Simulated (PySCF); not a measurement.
# Run report: Nb, atomic calculation

- system: Nb, configuration 1s2 2s2 2p6 3s2 3p6 3d10 4s2 4p6 4d3 5s2, multiplicity 4.
- method: unrestricted HF, aug-cc-pVTZ-DK, spin-free X2C-1e, Gaussian nucleus (PySCF)

### Input file
```python
from pyscf import gto, scf, dft, mp, cc
import basis_set_exchange as bse
mol = gto.M(atom="Nb 0 0 0", charge=0, spin=3, symmetry="D2h",
            basis=gto.basis.parse(bse.get_basis("aug-cc-pVTZ-DK", elements=["Nb"], fmt="nwchem")),
            nucmod="G")
mf = scf.UHF(mol).sfx2c1e()
mf.irrep_nelec = {'Ag': (7, 7), 'B1g': (2, 1), 'B2g': (2, 1), 'B3g': (2, 1), 'B1u': (3, 3), 'B2u': (3, 3), 'B3u': (3, 3)}
mf.kernel()
```

The script is an equivalent of what the driver set up; the driver started from orbitals of its own, so the log can be shorter than this script's would be, and it computed the properties (radii, ⟨L²⟩, response) afterwards. It held the occupations shell by shell, which the script's counts by irreducible representation don't always enforce.

Hardware: 1 CPU thread, shared host.

### Log (extracts)
```
damping factor = 0
level_shift factor = 0
DIIS = <class 'pyscf.scf.diis.CDIIS'>
diis_start_cycle = 1
diis_space = 10
diis_damp = 0
SCF conv_tol = 1e-09
SCF conv_tol_grad = None
number electrons alpha = 22  beta = 19
cycle= 1 E= -3817.10491253162  delta_E= -0.00624  |g|= 0.0275  |ddm|= 0.0499
cycle= 2 E= -3817.10519070739  delta_E= -0.000278  |g|= 0.00617  |ddm|= 0.0115
cycle= 3 E= -3817.10520659579  delta_E= -1.59e-05  |g|= 0.000598  |ddm|= 0.00741
cycle= 4 E= -3817.1052068518  delta_E= -2.56e-07  |g|= 0.000227  |ddm|= 0.00119
cycle= 5 E= -3817.10520691858  delta_E= -6.68e-08  |g|= 3.79e-05  |ddm|= 0.000988
cycle= 6 E= -3817.10520692183  delta_E= -3.25e-09  |g|= 3.76e-06  |ddm|= 0.000271
cycle= 7 E= -3817.10520692186  delta_E= -2.5e-11  |g|= 5.36e-07  |ddm|= 2.32e-05
converged SCF energy = -3817.10520692186  <S^2> = 3.7759992  2S+1 = 4.0129785
```

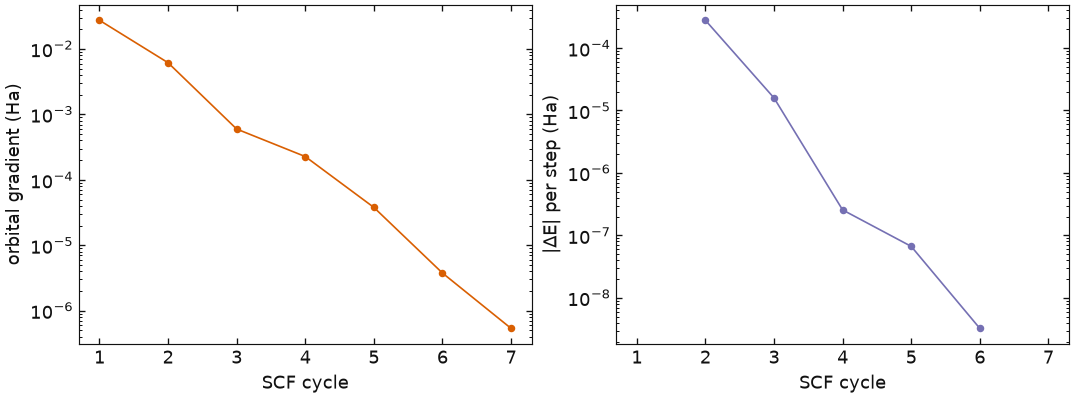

Fig. 1: Convergence: orbital gradient and change of the energy from step to step (the smallest changes aren't drawn) against the SCF cycle. The residual falls at every step. It goes from 0.028 to 5.4×10⁻⁷ in 7 steps.

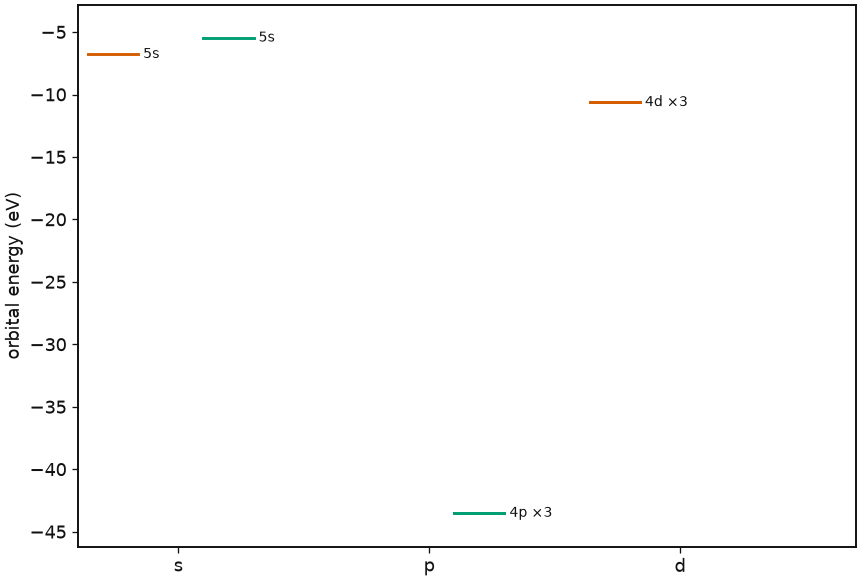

Fig. 2: Orbital energies of the mean field, from the top down to −43.5 eV, by angular momentum, α spin at the left of each column and β at the right; ×n counts the orbitals under one label. The highest filled orbital is 5s β at −5.48 eV, the lowest empty one p α at 0.363 eV.

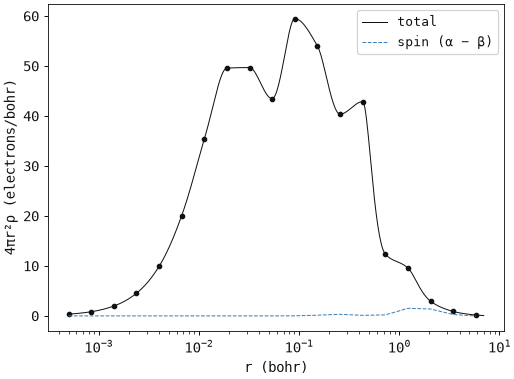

Fig. 3: Spherically averaged radial density 4πr²ρ of the mean field and its spin part; markers are the stored points, which are sparse, and the line is a monotone interpolation between them. The largest stored value is 59.5 electrons/bohr at r = 0.091 bohr. Root-mean-square radii of the shells: 3d 0.473, 3p 0.478, 4s 1.24, 4p 1.39, 4d 2.12, 5s 4.13 bohr.

### Key numbers

```tsv
quantity	value
outcome	converged
total energy	−3817.1052 hartree
⟨S²⟩	3.776
⟨L²⟩	12.05
SCF iterations	7
CPU time	2.4 s (integrals apart)
```

### Remarks

Radii and densities are those of the two-component orbitals, without the picture-change correction, so the innermost s shells come out slightly too small (about 1 % for 1s near Z = 40, more for heavier atoms). This is not the ground configuration of the species.
